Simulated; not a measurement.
# Charge trapping in glassy 61P2O5-39K2O (mol %) (152 atoms), part 2 of 4

Aim: add and remove one electron in glassy 61P2O5-39K2O (mol %) (152 atoms), with atoms held and relaxed, and read trapping energy and localisation.

Kohn-Sham DFT, PBEsol, PAW (set soft_2), plane waves.

The cell: 34 P, 22 K and 96 O. The quench rate of 500 K/ps is orders of magnitude faster than experiment. The network of bonds at the start is that of the classical potential that made the cell. The Brillouin zone is sampled at Γ only, in a cell whose shortest periodic width is 14 Å.

So far. Step 2 (Single point at the start): The r.m.s. force at the start is 1.5 eV/Å. Step 3 (Relaxation): The relaxation was stopped at its limit after 53 steps, 24.7 eV below its start, with a largest force component of 0.18 eV/Å.

### Step 4. Single point at the relaxed geometry

The electronic structure is read at the final geometry, in a run of its own.

File input.yaml:

```yaml
crystal:
  lattice:
    - [13.52271, 0.0, 0.0]
    - [0.0, 13.52271, 0.0]
    - [0.0, 0.0, 13.52271]
  atoms:
    - { symbol: P, position: [0.15879, 0.17714, 0.99272] }
    - { symbol: P, position: [0.4706, 0.94245, 0.66471] }
    - { symbol: P, position: [0.11074, 0.92213, 0.47421] }
    - { symbol: P, position: [0.31319, 0.88583, 0.10636] }
    - { symbol: P, position: [0.44305, 0.04774, 0.38427] }
    - { symbol: P, position: [0.0453, 0.59152, 0.51932] }
    [... 140 atom lines left out ...]
    - { symbol: O, position: [0.08195, 0.1536, 0.54097] }
    - { symbol: O, position: [0.55859, 0.92156, 0.60223] }
    - { symbol: O, position: [0.90841, 0.76567, 0.41366] }
    - { symbol: O, position: [0.35583, 0.26154, 0.47364] }
    - { symbol: O, position: [0.26876, 0.82329, 0.35617] }
    - { symbol: O, position: [0.56114, 0.55219, 0.79463] }
kpoints:
  mp_grid: { grid: [1, 1, 1] }
hamiltonian:
  xc: pbesol
scf:
  occupations: { method: gaussian, width: 0.05 }
output:
  forces: true
  stress: true
  populations: intrinsic
  dos:
    method: { smearing: { sigma: 0.15 } }
    de: 0.1
    projected: { site_lists: { K: [K], O: [O], P: [P] } }
  eigenvalues: true
  write_density: true
  write_potential: true
  volumetric_format: npy
```

On the command line:

```sh
$ dft run input.yaml --threads 4 --pin off --max-ram 15872MiB --backend cpu --events-out ev --progress --plain --runs-dir out
```

Numbers of over 12 decimals in the logs are rounded to 6 here.

The program printed:

```text
[...]
Crystal: 152 atoms, lattice volume = 2472.813 Å³
Basis set: ecut = 420 eV, 48489 PW (Γ), exchange–correlation on 192×192×192 points (8 copies of the dense FFT grid, shifted against one another)
Bands: 624, of which v1, the nominal top of the filled ones, is band 472 counted from 1 (471 counted from 0)
Symmetry: 1 space group operations
[...]
k-points: 1
[...]
SCF iter   1: F=—  HF=-112439.406028 eV  |F-HF|=—  |Δ(HF+E_count)|=         —  Δρ=9.58e-3  dr2=1.83e0  ethr=1.77e-3  ⟨swp⟩=8.0  Hψ=3174  notcnv=0  defer=129
[...]
SCF iter  10: F=-112438.893486 eV  HF=-112438.893486 eV  |F-HF|=7.10e-8  |Δ(HF+E_count)|=   1.71e-7  Δρ=1.62e-6  dr2=7.12e-8  ethr=1.06e-11  ⟨swp⟩=26.0  Hψ=7129  notcnv=0
SCF 1 converged in 10 iterations: F = -112438.893486 eV  dr2 = 7.12e-8
[...]
WARN: The input density's exchange-correlation potential varies sharply where the density is thin. Do not read a vacuum level from v_tot or v_xc, or from such a field of the output density. On a cell that repeats whose density bears no net charge and no dipole along the vacuum's axis use v_es (v_loc + v_h of the components); [...]
SCF converged after 10 iterations
Free energy (F): -112438.893486 eV
[...]
Internal energy: -112438.893486 eV  (E = F + TS)
E sigma→0 (E₀):  -112438.893486 eV
Fermi energy:    4.776947 eV
[...]
--- Forces (eV/Å), atoms counted from 1 ---
  atom   1  P     -0.03416944     0.05481779    -0.02915367
  atom   2  P      0.11726333    -0.00958382     0.10574741
  atom   3  P     -0.01179652     0.02942210    -0.06090660
  atom   4  P      0.01215606     0.02946473     0.04400466
  atom   5  P     -0.01055554     0.01438132    -0.03985952
  atom   6  P     -0.08554961    -0.07049448    -0.02571670
  atom   7  P      0.01671649     0.03081380    -0.01368365
  atom   8  P     -0.03128353     0.08654361    -0.00221099
  atom   9  P      0.10555222    -0.08208379     0.00097893
  atom  10  P      0.02772767    -0.04000381    -0.00699725
  atom  11  P     -0.01609518     0.03686501     0.01639592
  atom  12  P      0.00761432    -0.00683441     0.00262906
  atom  13  P      0.02595041    -0.03316667     0.03810815
  atom  14  P      0.05114141     0.00749298     0.01419622
[...]
atom 151  O      0.00312875    -0.03060892     0.01824817
  atom 152  O     -0.00570726    -0.03648173    -0.00515084
  max |Σ_I F_I| component: 7.63e-5 eV/Å
--- Stress (GPa, compression-positive) ---
        0.268307       0.480680       0.160621
        0.480682      -0.250037      -0.396460
        0.160619      -0.396460       0.861387
  P = ⅓ Tr σ = 0.2932 GPa (2.932 kbar)
--- Band table (eV) ---
[...]
--- intrinsic populations: 152 sites ---
  site symbol       q [e]
     0      P      2.9462
     1      P      2.9403
     2      P      2.9117
[...]
151      O      6.9743
  spilling = 0.000000 (of n_electrons = 944.000000)
```

Wall time 72 s (4 threads of Arm Neoverse V2, shared host); peak memory 3.9 GiB; 4.7 min of CPU time.

The program notes that the exchange-correlation potential is rough where the density is thin.

Read from the output:

| Quantity | Value |
| --- | --- |
| free energy | -112438.8935 eV |
| free energy per atom | -739.7296 eV/atom |
| SCF cycles | 10 |
| pressure | 0.2932 GPa |
| r.m.s. force component | 0.03591 eV/Å |
| longest force | 0.2614 eV/Å |
| Fermi energy | 4.777 eV |
| gap (highest filled to lowest empty level) | 3.598 eV |

Neighbours are counted within 2.11 Å (O-P), 3.23 Å (O-K), the cutoffs taken from the relaxation.

Length of the force by element and coordination:

```csv
element,coordination,atoms,mean length of the force (eV/Å),spread,least,most
K,all,22,0.0168,0.0132,0.0039,0.0527
K,3,1,0.0076,0,0.0076,0.0076
K,4,2,0.0131,0.0045,0.0086,0.0176
K,5,8,0.0133,0.0067,0.0063,0.0274
K,6,9,0.0184,0.0145,0.0039,0.0499
K,7,2,0.0325,0.0202,0.0123,0.0527
O,all,96,0.0407,0.0412,0.0036,0.215
O,1,1,0.0295,0,0.0295,0.0295
O,2,42,0.0472,0.0411,0.0036,0.215
O,3,41,0.0353,0.0433,0.0046,0.195
O,4,12,0.0374,0.0315,0.0133,0.114
P,all,34,0.0719,0.0487,0.0106,0.261
P,4,33,0.0712,0.0493,0.0106,0.261
P,5,1,0.0925,0,0.0925,0.0925
```

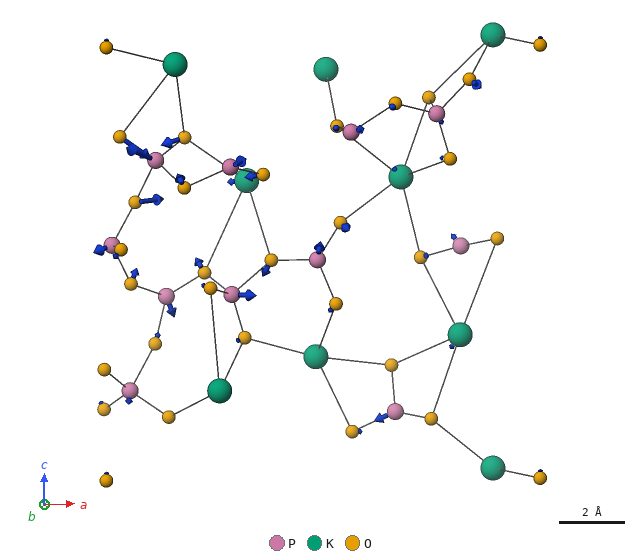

Forces as arrows; the longest in the cell is 0.261 eV/Å. Drawn is a slice 4 Å thick, seen along the normal of the ac plane. Bonds to atoms that aren't drawn are left out.

Intrinsic-atomic-orbital charges by element and coordination:

```csv
element,coordination,atoms,mean charge (e),spread,least,most
K,all,22,0.844,0.0089,0.828,0.861
K,3,1,0.861,0,0.861,0.861
K,4,2,0.853,0.0052,0.847,0.858
K,5,8,0.848,0.0045,0.841,0.855
K,6,9,0.839,0.0067,0.828,0.848
K,7,2,0.831,5.0e-4,0.83,0.831
O,all,96,-0.932,0.0741,-1.09,-0.819
O,1,1,-0.902,0,-0.902,-0.902
O,2,42,-0.890,0.0618,-0.997,-0.819
O,3,41,-0.957,0.063,-1.07,-0.851
O,4,12,-1.000,0.0642,-1.09,-0.889
P,all,34,2.09,0.0545,2.00,2.22
P,4,33,2.09,0.0551,2.00,2.22
P,5,1,2.12,0,2.12,2.12
```

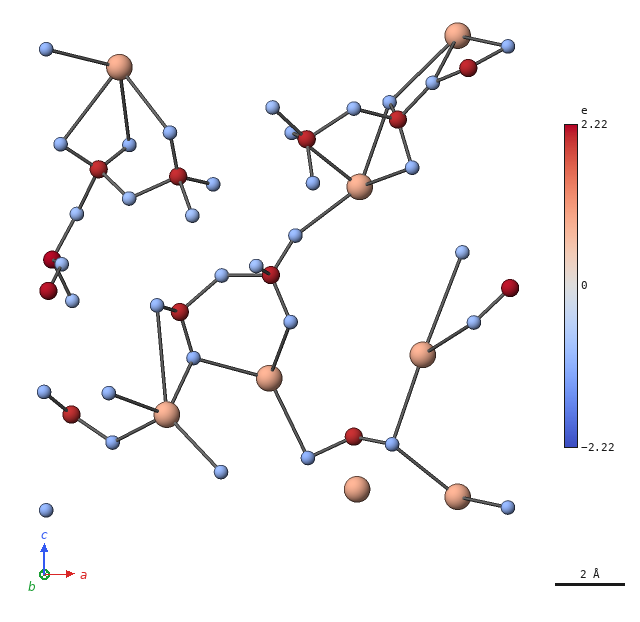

Atoms coloured by intrinsic-atomic-orbital charge. Drawn is a slice 4 Å thick, seen along the normal of the ac plane. Bonds to atoms that aren't drawn are left out.

States in the cell by windows of 1 eV, zero at the Fermi level; the larger projections on atomic orbitals stand beside the total:

```csv
from (eV),to (eV),total,O p,P p,O s,K p
-18,-17,0.0,0.0,0.0,0.0,0.0
-17,-16,0.1,0.0,0.0,0.0,0.0
-16,-15,5.5,3.1,0.7,0.7,0.0
-15,-14,14.6,5.1,1.2,1.1,5.8
-14,-13,119.0,9.4,2.4,1.5,103.8
-13,-12,35.6,10.1,3.0,1.3,19.5
-12,-11,19.9,13.0,4.5,1.0,0.2
-11,-10,16.6,11.3,3.8,0.7,0.1
-10,-9,6.3,4.4,0.8,0.7,0.0
-9,-8,45.2,31.9,4.3,6.3,0.2
-8,-7,70.8,53.3,6.2,7.6,0.4
-7,-6,73.9,61.1,4.9,4.9,0.4
-6,-5,70.4,61.6,3.1,3.1,0.3
-5,-4,100.8,91.3,4.7,1.2,0.4
-4,-3,94.6,89.5,1.8,0.3,0.3
-3,-2,32.0,30.8,0.3,0.0,0.1
-2,-1,2.8,2.7,0.0,0.0,0.0
-1,1,0.0,0.0,0.0,0.0,0.0
1,2,2.0,0.1,0.1,0.5,0.0
2,3,10.1,1.4,1.0,1.6,0.0
3,4,31.0,4.1,6.2,3.6,0.1
4,5,63.7,9.4,17.5,4.8,0.1
```

Between -26 and -18 eV lie 192 more states.

The stored curve holds about 900 of the 944 electrons; the rest, give or take the few that broadening carries across the Fermi level, lie in deeper levels below its range.

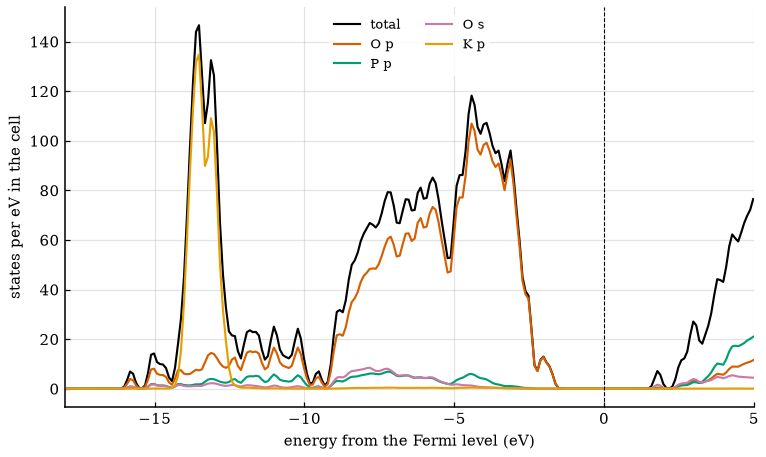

Total and projected density of states, with the broadening of the input.

The levels nearest the highest filled one (over half full), pooled over k-points and spins:

| level less the highest filled one (eV) | occupation |
| --- | --- |
| -0.721 | 2 |
| -0.709 | 2 |
| -0.652 | 2 |
| -0.323 | 2 |
| -0.208 | 2 |
| 0 | 2 |
| 3.60 | 0 |
| 4.31 | 0 |
| 4.47 | 0 |
| 4.66 | 0 |
| 4.72 | 0 |
| 4.80 | 0 |

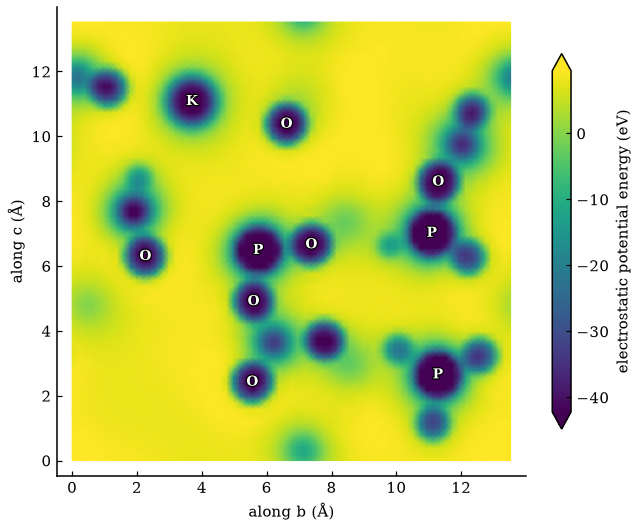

Electrostatic potential energy in the bc plane at fractional x = 0.363, with atoms of P and K and O within 0.2 Å of it. With pseudopotentials it is smooth inside the atoms' cores, unlike the true potential. The map starts off the cell's origin, so that atoms lie inside it.

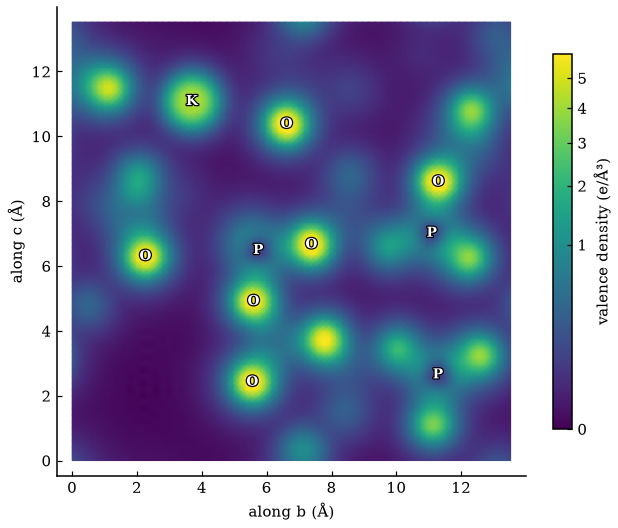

Valence density in the bc plane at fractional x = 0.363, with atoms of P and K and O within 0.2 Å of it. It is the smooth field of the valence electrons, not physical close to the nuclei. The map starts off the cell's origin, so that atoms lie inside it. The colour scale is stretched toward low values.

Between filled and empty levels lie 3.60 eV (at Γ alone); a semilocal functional tends to put such gaps too low. In a disordered cell it changes from sample to sample, and tail or defect levels can set it. Mean intrinsic-atomic-orbital charges: K +0.84, O -0.93, P +2.09 e.

### Step 5. An extra electron, atoms held

The electron count changes by one with the atoms held: a vertical process, on a uniform background, with spin and a narrow Fermi–Dirac smearing. Its energy against the neutral cell hangs on the program's zero of potential.

File input.yaml:

```yaml
crystal:
  lattice:
    - [13.52271, 0.0, 0.0]
    - [0.0, 13.52271, 0.0]
    - [0.0, 0.0, 13.52271]
  atoms:
    [... the 152 atom lines of step 4 ...]
total_charge: -1
kpoints:
  mp_grid: { grid: [1, 1, 1] }
hamiltonian:
  xc: pbesol
scf:
  occupations: { method: fermi_dirac, width: 0.01 }
  lower_state_search: "off"
output:
  forces: true
  stress: true
  populations: true
  dos:
    method: { smearing: { sigma: 0.08 } }
    de: 0.1
    projected: { site_lists: { K: [K], O: [O], P: [P] } }
  eigenvalues: true
  write_density: true
  write_potential: true
  volumetric_format: npy
magnetization:
  spin_polarized: true
  initial_magnetization: 1
```

The program printed:

```text
[...]
Crystal: 152 atoms, lattice volume = 2472.813 Å³
Basis set: ecut = 420 eV, 48489 PW (Γ), exchange–correlation on 192×192×192 points (8 copies of the dense FFT grid, shifted against one another)
Bands: 625, of which v1, the nominal top of the filled ones, is band 473 counted from 1 (472 counted from 0)
Symmetry: 1 space group operations
[...]
k-points: 1
[...]
Starting moments: Σ|m| = 1 μB on 152 of 152 sites
[...]
SCF iter   1: F=—  HF=-112513.291920 eV  |F-HF|=—  |Δ(HF+E_count)|=         —  Δρ=4.09e-2 (↑4.05e-2 ↓4.09e-2)  dr2=2.33e2  dr2_m=6.37e-3  M=1.000 μB ∫|m|=1.010 μB  β_m=1.00  ethr=3.10e-3  ⟨swp⟩=8.0  Hψ=6754  notcnv=0  defer=258
[...]
spin=Collinear: Resta preconditioning applied to the charge; magnetization (m = ρ↑ − ρ↓) channel mixes plain (no charge-response kernel on spin).
SCF iter   2: F=—  HF=-112463.220464 eV  |F-HF|=—  |Δ(HF+E_count)|=         —  Δρ=2.37e-2 (↑2.36e-2 ↓2.37e-2)  dr2=8.56e1  dr2_m=2.19e-4  M=0.998 μB ∫|m|=1.026 μB  β_m=0.30  ethr=3.10e-3  ⟨swp⟩=3.0  Hψ=2304  notcnv=0  defer=294
[...]
SCF iter   8: F=—  HF=-112432.300877 eV  |F-HF|=—  |Δ(HF+E_count)|=   3.23e-2  Δρ=3.56e-4 (↑3.56e-4 ↓3.31e-4)  dr2=1.11e-2  dr2_m=2.55e-4  M=0.499 μB ∫|m|=0.535 μB  β_m=0.30  ethr=4.23e-6  ⟨swp⟩=5.5  Hψ=1701  notcnv=0  defer=290
[...]
spin-set hold released at iteration 8 (site moments contracting): the magnetisation degrees of freedom join the quasi-Newton model from the next iteration; the mixer history was flushed
SCF iter   9: F=—  HF=-112432.306267 eV  |F-HF|=—  |Δ(HF+E_count)|=   5.39e-3  Δρ=2.60e-4 (↑2.60e-4 ↓2.40e-4)  dr2=7.46e-3  dr2_m=1.72e-4  M=0.449 μB ∫|m|=0.483 μB  β_m=0.65  ethr=1.18e-6  ⟨swp⟩=4.0  Hψ=988  notcnv=0  defer=290
SCF iter  10: F=—  HF=-112432.319981 eV  |F-HF|=—  |Δ(HF+E_count)|=   1.37e-2  Δρ=1.07e-4 (↑1.07e-4 ↓9.24e-5)  dr2=1.07e-3  dr2_m=1.11e-4  M=0.231 μB ∫|m|=0.256 μB  β_m=0.76  ethr=7.89e-7  ⟨swp⟩=5.5  Hψ=1860  notcnv=0  defer=290
[...]
SCF iter  17: F=-112432.322631 eV  HF=-112432.322631 eV  |F-HF|=8.08e-9  |Δ(HF+E_count)|=   6.14e-8  Δρ=5.59e-7 (↑5.59e-7 ↓4.47e-7)  dr2=1.59e-8  dr2_m=2.19e-9  M=0.001 μB ∫|m|=0.001 μB  β_m=0.81  ethr=1.06e-11  ⟨swp⟩=42.0  Hψ=16315  notcnv=0
SCF iter  18: F=-112432.322631 eV  HF=-112432.322631 eV  |F-HF|=2.62e-10  |Δ(HF+E_count)|=   1.63e-8  Δρ=2.97e-7 (↑2.55e-7 ↓2.97e-7)  dr2=5.24e-9  dr2_m=4.49e-10  M=0.000 μB ∫|m|=0.000 μB  ethr=1.68e-12  ⟨swp⟩=8.0  Hψ=7437  notcnv=0
WARN: the starting moments were not kept: the SCF closed with an absolute magnetisation of 3.3e-4 μB, where they sum to 1 μB in size (152 sites). That is at most 0.1 of that sum. Measured as dr2_m measures the in/out step, that magnetisation stands 6.6e-10 eV from none, [...]
SCF 1 converged in 18 iterations: F = -112432.322631 eV  dr2 = 5.24e-9
[...]
SCF converged after 18 iterations
Magnetization: 0.0003 μB (472.5001 up, 472.4999 down)
Absolute magnetization: 0.0003 μB (∫|ρ↑−ρ↓|, with the PAW one-centre terms)
[...]
Per-site moments (μB) at R_I (Å): [(7.170189310605002e-7, 0.609922), (3.909395111841353e-7, 0.613146), (2.1836368119858996e-7, 0.613882), (1.9936312571784368e-7, 0.611896), (1.025893533935174e-6, 0.598377), [...]
Free energy (F): -112432.322631 eV
[...]
Internal energy: -112432.308768 eV  (E = F + TS)
E sigma→0 (E₀):  -112432.315699 eV
Entropy (-TS):   -0.013863 eV (-0.091 meV/atom)
Fermi energy:    6.584329 eV
[...]
Σ components = -112432.322631   (vs F -112432.322631, Δ=0.00e0)
--- Forces (eV/Å), atoms counted from 1 ---
  atom   1  P     -0.01735569     0.04982886    -0.00573665
  atom   2  P      0.15400239     0.07255843     0.10624228
  atom   3  P      0.00916163    -0.03651224    -0.06767924
  atom   4  P      0.04338832     0.02063656     0.08704372
[...]
atom 152  O      0.00626975     0.00687459     0.00800982
  max |Σ_I F_I| component: 1.60e-5 eV/Å
--- Stress (GPa, compression-positive) ---
        0.576048       0.467915       0.160015
        0.467917       0.079110      -0.402163
        0.160013      -0.402163       1.152290
  P = ⅓ Tr σ = 0.6025 GPa (6.025 kbar)
--- Band table (eV) ---
[...]
--- Löwdin populations: 152 sites ---
  site symbol       q [e]    m [muB]
     0      P      2.9212     0.0000
     1      P      2.9138     0.0000
     2      P      2.8834     0.0000
[...]
151      O      6.8330     0.0000
  spilling = 0.015252 (of n_electrons = 945.000000)
```

Run time: 3.4 min. Hardware: 4 threads; peak memory 6.9 GiB.

The program notes that starting moments were not kept.

An extra electron, atoms held: the energy stands 6.57 eV above that of the reference. An odd electron should give 1 μB; this run ended with the carrier shared between both spins.

The levels nearest the highest filled one (over half full), pooled over k-points and spins:

| level less the highest filled one (eV) | occupation |
| --- | --- |
| -3.65 | 1 |
| -3.65 | 1 |
| 0 | 0.5 |
| 0 | 0.5 |
| 0.770 | 0 |
| 0.770 | 0 |
| 0.916 | 0 |
| 0.916 | 0 |

[end of part 2 of 4]

[Logs are printed without paths, hosts, clocks, repeated set-up lines and the standing remarks that a program may print on its own settings, such as how far it seeks lower states.]

[Hosts, paths, dates, database ids (printed as entryN), source tags and the programs' standing remarks are cut or masked in the printed files.]
